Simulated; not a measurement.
# CH6Si···NH3: what the fields show

```xyz
12

Si   -1.3050    0.5013   -0.3875
N     1.2632   -1.4619    2.1260
H    -1.0385    1.0784    0.9630
H    -2.5688    1.0965   -0.9104
H    -1.5071   -0.9689   -0.2314
H     2.1792   -1.3665    1.6935
C     0.1345    0.8545   -1.5563
H     0.6721   -1.9876    1.4862
H     0.8643   -0.5306    2.2195
H     0.2901    1.9373   -1.6751
H    -0.0534    0.4292   -2.5537
H     1.0694    0.4184   -1.1736
```

These are results of RKS B3LYP/def2-SVPD, not measurements.

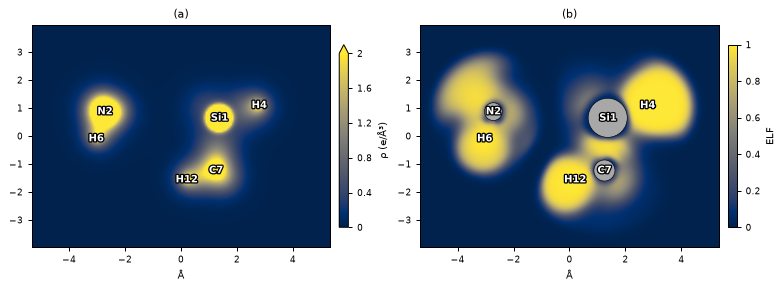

Figure 1. (a) total electron density; (b) electron localisation function on the plane of atoms Si1, C7 and H12. Grey discs cover the atomic cores in the ELF map.

### What does the map show?

Atoms in the plane: Si, N, H and C.
C–Si (1.89 Å): the density is about 0.94 e/Å³ at the midpoint; the ELF peaks at about 0.95 between the atoms, as expected for a shared electron pair.
N–H (1.02 Å): ρ is about 2.8 e/Å³ halfway; the ELF climbs to about 1 towards the hydrogen, as it does in any bond to H; an ordinary covalent bond to hydrogen.
C–H (1.10 Å): ρ is about 1.9 e/Å³ halfway; the ELF climbs to about 1 towards the hydrogen: an ordinary covalent bond to hydrogen.
Si–H (1.49 Å): ρ is about 0.76 e/Å³ halfway; the ELF climbs to about 1 towards the hydrogen.
The ELF also peaks beside N2, away from the bonds: lone-pair regions.

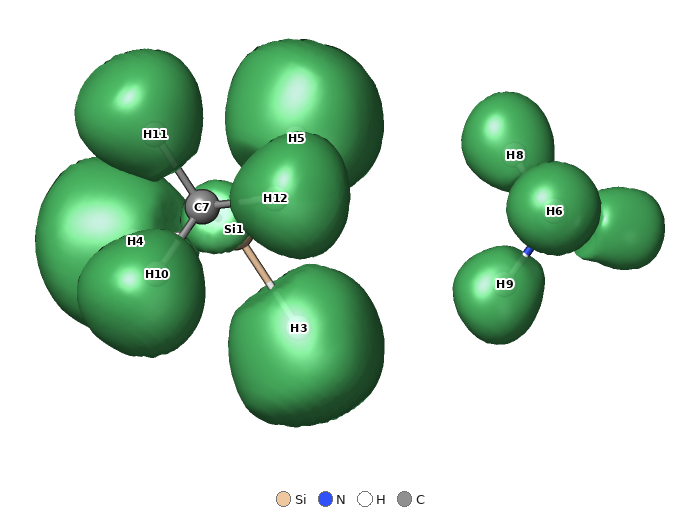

Figure 2. Isosurface of the electron localisation function at 0.9 (green), seen from one side. Core shells and regions of very low density are left out.

### Where are the electrons localised?

The ELF exceeds this value in one region between bonded C–Si atoms (shared pairs), nine regions around hydrogen nuclei and one lobe on N, pointing away from the bonds (lone pairs).


Si1···H9 (3.55 Å): the ELF dips to about 0 between them; a non-bonded, intermolecular contact.

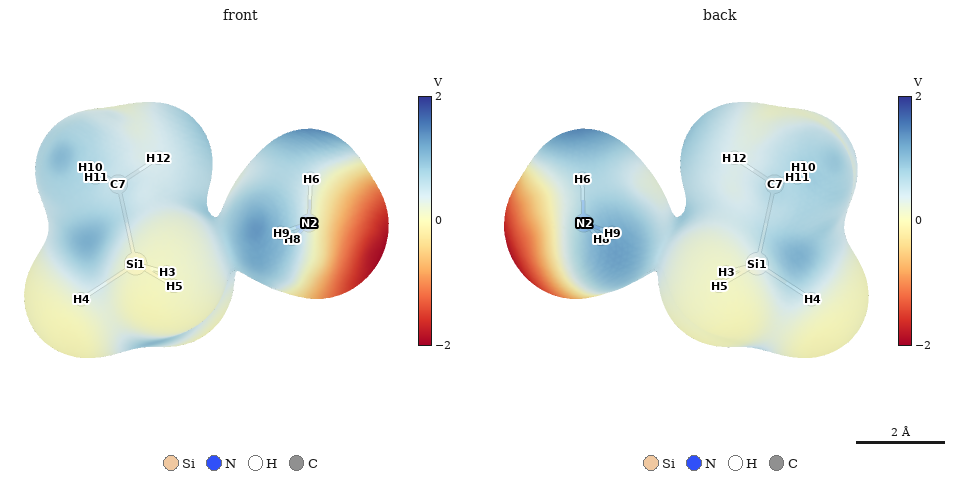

Figure 3. The electrostatic potential painted on the density surface at 0.002 e/bohr³, seen from the front and from behind; the colour scale runs from red (negative) to blue (positive).

### Which sites attract a positive test charge, and which a negative one?

A positive charge is drawn to the negative regions and a negative charge to the positive ones. The most negative region (about −1.9 V, or −44 kcal/mol for a unit charge) lies over N2, the most positive (about +1.3 V, or +30 kcal/mol for a unit charge) over H6, H8 and H9. N2 is a likely acceptor of a hydrogen bond.

Cost: the B3LYP/def2-SVPD relaxation behind this (12 atoms in its input) needed 68 s (wall time) on 4 threads of Arm Neoverse N1, with a peak memory of 0.3 GiB. The command was `dft run input.yaml --threads 4 --pin off --max-ram 5120MiB --backend cpu --events-out ev --progress --plain --runs-dir out`. The host was shared, and the program was a development build.
